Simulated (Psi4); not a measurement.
# HF/3-21G run of C3H7NO (dimethylformamide)

Aim: the vertical singlet–triplet gap of C3H7NO (dimethylformamide) at HF/3-21G, from 2 runs. 

Program for the calculation: Psi4 1.11.

1 further run of the same task is left out (set aside as unsound or not needed).

### 1 The structure to begin with

The species is C3H7NO (12 atoms), meant as a singlet with charge 0. As SMILES, `CN(C)C=O`. The coordinates come from a PBE0-D4/def2-TZVP relaxation. This is one conformer, not always the lowest.

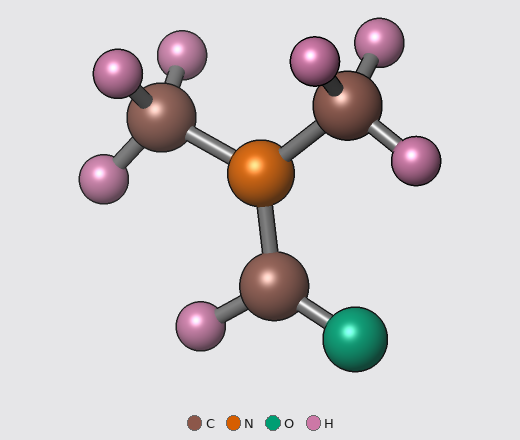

Viewed from a chosen angle; carbon brown, nitrogen orange, oxygen teal, hydrogen pink.

### 2 Energy and gradient at HF/3-21G

File c3h7no.dat:

```
memory 1600 MB

molecule mol {
  C     -1.241570    -0.325000     0.464820
  N      0.012870     0.145170    -0.061240
  C      1.140280    -0.742280    -0.008870
  C      0.110330     1.387660    -0.586990
  O     -0.789600     2.192680    -0.668500
  H     -1.979020     0.466830     0.346660
  H     -1.146260    -0.577460     1.525860
  H     -1.577290    -1.217370    -0.073320
  H      1.375440    -1.021620     1.023860
  H      2.013580    -0.250280    -0.439540
  H      0.947230    -1.660410    -0.574230
  H      1.134020     1.602090    -0.948530
  symmetry c1
}

set {
  basis 3-21G
  puream true
  e_convergence 1e-09
  d_convergence 1e-08
  scf_type pk
}

energy_value, wavefunction = gradient("hf", return_wfn=True)
oeprop(wavefunction, "MAYER_INDICES", "LOWDIN_CHARGES", "WIBERG_LOWDIN_INDICES", title="HF")
```

On the command line:

```sh
psi4 -i c3h7no.dat -o c3h7no.out -n 1
```

c3h7no.out:

```text
[...]
  Running in c1 symmetry.
[...]
  Nuclear repulsion =  182.588957340641258
[...]
  Multiplicity = 1
[...]
  Nalpha       = 20
  Nbeta        = 20
[...]
    Number of basis functions: 59
[...]
   @RHF iter   1:  -245.50207047349721   -7.14960e-01   7.91099e-03 ADIIS/DIIS
[...]
   @RHF iter  12:  -245.61300319231563   -7.30438e-12   7.92202e-09 DIIS
[...]
    Orbital Energies [Eh]
    ---------------------
    Doubly Occupied:
       1A    -20.419714     2A    -15.514912     3A    -11.293404
       4A    -11.217551     5A    -11.200479     6A     -1.393001
       7A     -1.258102     8A     -0.987408     9A     -0.949405
      10A     -0.778185    11A     -0.708587    12A     -0.660509
      13A     -0.646970    14A     -0.575562    15A     -0.562880
      16A     -0.562359    17A     -0.534213    18A     -0.526548
      19A     -0.413843    20A     -0.361704
[...]
  @RHF Final Energy:  -245.61300319231563
   => Energetics <=
    Nuclear Repulsion Energy =            182.5889573406412580
    One-Electron Energy =                -695.2732476618082273
    Two-Electron Energy =                 267.0712871288512815
    Total Energy =                       -245.6130031923156594
[...]
 Multipole Moments:
 ------------------------------------------------------------------------------------
     Multipole            Electronic (a.u.)      Nuclear  (a.u.)        Total (a.u.)
 ------------------------------------------------------------------------------------
 L = 1.  Multiply by 2.5417464519 to convert [e a0] to [Debye]
 Dipole X            :         -0.9059593            1.7552375            0.8492782
 Dipole Y            :          4.6171497           -5.9206614           -1.3035118
 Dipole Z            :         -1.6100416            1.9050921            0.2950505
 Magnitude           :                                                    1.5834997
[...]
  -Total Gradient:
     Atom            X                  Y                   Z
    ------   -----------------  -----------------  -----------------
       1        0.017070435170     0.005197136603    -0.006695049902
       2       -0.002651201946    -0.010225120233     0.004840482444
       3       -0.013968668794     0.011296008428    -0.000795129107
       4       -0.017302791100     0.001150599592     0.004181204654
       5        0.004685444076    -0.004752993450     0.000649241877
       6       -0.004347082165     0.005639801939    -0.001084729931
       7        0.000944120188    -0.001483344936     0.006110777456
       8       -0.001584984933    -0.005218809177    -0.003245746840
       9        0.001342105296    -0.001667263201     0.006424186639
      10        0.003716264584     0.004103346748    -0.002635821583
      11       -0.001303771278    -0.005624214063    -0.003507056699
      12        0.013400130902     0.001584851750    -0.004242359008
[...]
```

Wall time 2.6 s (1 thread of Intel Xeon Platinum 8375C at 2.90GHz (Ice Lake), shared host); peak memory 0.2 GiB.

### 3 The triplet: a single-point energy at UHF/3-21G

File c3h7no.py:

```python
import psi4

psi4.set_memory(1600000000)
psi4.set_num_threads(1)
psi4.set_output_file('run.log', False)

m = psi4.geometry("""
0 3
C     -2.34622726    -0.61416099     0.87838250
N      0.02432078     0.27433154    -0.11572683
C      2.15481691    -1.40270591    -0.01676187
C      0.20849348     2.62229735    -1.10925034
O     -1.49212775     4.14356468    -1.26328191
H     -3.73980580     0.88218085     0.65509246
H     -2.16611747    -1.09124125     2.88345750
H     -2.98064612    -2.30049589    -0.13855472
H      2.59920490    -1.93058200     1.93481499
H      3.80511473    -0.47296065    -0.83061022
H      1.79000528    -3.13772015    -1.08513743
H      2.14298722     3.02751133    -1.79246192
units bohr
symmetry c1
""")

psi4.set_options({
    'reference': 'uhf',
    'puream': True,
    'e_convergence': 1e-09,
    'd_convergence': 1e-08,
    'scf_type': 'pk',
    'maxiter': 100,
})

E, wfn = psi4.energy("hf/3-21G", molecule=m, return_wfn=True)
psi4.oeprop(wfn, "QUADRUPOLE", "WIBERG_LOWDIN_INDICES", "MULLIKEN_CHARGES")
print(f'total energy {E:.8f} hartree = {E * 27.211386:.5f} eV')
for k, v in sorted(psi4.core.scalar_variables().items()):
    print(f'{k:45s} {v:18.10f}')
```

On the command line:

```sh
python c3h7no.py
```

run.log, shortened:

```text
[...]
  Running in c1 symmetry.
[...]
  Nuclear repulsion =  182.588957414006074
[...]
  Multiplicity = 3
[...]
  Nalpha       = 21
  Nbeta        = 19
[...]
    Number of basis functions: 59
[...]
   @UHF iter   1:  -245.25751865538996   -4.70408e-01   8.42830e-03 DIIS/ADIIS
[...]
   @UHF iter  24:  -245.44390669781609   -2.17142e-11   6.45684e-09 DIIS
[...]
   @S^2 Observed:                2.019718847E+00
[...]
  @UHF Final Energy:  -245.44390669781609
   => Energetics <=
    Nuclear Repulsion Energy =            182.5889574140060745
    One-Electron Energy =                -695.0498866010693746
    Two-Electron Energy =                 267.0170224892472675
    Total Energy =                       -245.4439066978160895
  UHF NO Occupations:
  HONO-2 :   19  A 1.9959646
  HONO-1 :   20  A 1.0000000
[...]
 Multipole Moments:
 ------------------------------------------------------------------------------------
     Multipole            Electronic (a.u.)      Nuclear  (a.u.)        Total (a.u.)
 ------------------------------------------------------------------------------------
 L = 1.  Multiply by 2.5417464519 to convert [e a0] to [Debye]
 Dipole X            :         -1.4003371            1.7552375            0.3549005
 Dipole Y            :          4.2680130           -5.9206614           -1.6526484
 Dipole Z            :         -1.3366121            1.9050921            0.5684801
 Magnitude           :                                                    1.7833594
 L = 2.  Multiply by 1.3450342976 to convert [e a0^2] to [Debye ang]
 Quadrupole XX       :       -154.0560789          133.0274841          -21.0285948
 Quadrupole XY       :         47.8661962          -47.3096255            0.5565706
[...]
  Mulliken Charges: (a.u.)
   Center  Symbol    Alpha    Beta     Spin     Total
       1     C     3.12623  3.23401 -0.10778 -0.36024
       2     N     4.16577  3.51608  0.64969 -0.68185
       3     C     3.11070  3.22335 -0.11265 -0.33405
       4     C     3.18227  2.54955  0.63273  0.26818
       5     O     4.66238  3.76654  0.89585 -0.42892
       6     H     0.36931  0.36538  0.00394  0.26531
       7     H     0.40786  0.37495  0.03291  0.21718
       8     H     0.40792  0.37488  0.03304  0.21720
       9     H     0.40454  0.37022  0.03433  0.22524
      10     H     0.38100  0.37504  0.00596  0.24396
      11     H     0.40461  0.37014  0.03447  0.22525
[...]
```

On the terminal:

```text
total energy -245.44390670 hartree = -6678.86889 eV
CURRENT ENERGY                                   -245.4439066978
CURRENT REFERENCE ENERGY                         -245.4439066978
DD SOLVATION ENERGY                                 0.0000000000
HF KINETIC ENERGY                                 245.4896081313
HF POTENTIAL ENERGY                              -490.9335148291
HF TOTAL ENERGY                                  -245.4439066978
HF VIRIAL RATIO                                     1.9998138356
NUCLEAR REPULSION ENERGY                          182.5889574140
ONE-ELECTRON ENERGY                              -695.0498866011
PCM POLARIZATION ENERGY                             0.0000000000
PE ENERGY                                           0.0000000000
SCF ITERATION ENERGY                             -245.4439066978
SCF ITERATIONS                                     24.0000000000
SCF TOTAL ENERGY                                 -245.4439066978
TWO-ELECTRON ENERGY                               267.0170224892
```

It took 2.4 s on 1 thread of Intel Xeon Platinum 8375C at 2.90GHz (Ice Lake), shared host; peak memory 0.2 GiB.

### 4 Outcome

Level: HF/3-21G.

```
                                        quantity          value
                           singlet: total energy  -245.61300 Eh
                          singlet: dipole moment         4.02 D
                            singlet: HOMO energy       -9.84 eV
                            singlet: LUMO energy        5.77 eV
                          singlet: HOMO–LUMO gap       15.61 eV
               singlet: largest force on an atom     0.980 eV/Å
                           triplet: total energy  -245.44391 Eh
                          triplet: dipole moment         4.53 D
     triplet: HOMO energy (highest over α and β)       -5.22 eV
      triplet: LUMO energy (lowest over α and β)        1.43 eV
                                   triplet: ⟨S²⟩          2.020
vertical energy of the triplet above the singlet       4.601 eV
```

**Reading.** At this shape the triplet lies 4.60 eV (444 kJ/mol) above the singlet. The largest force (singlet) is 0.98 eV/Å: the shape isn't a stationary point for this species at this level.
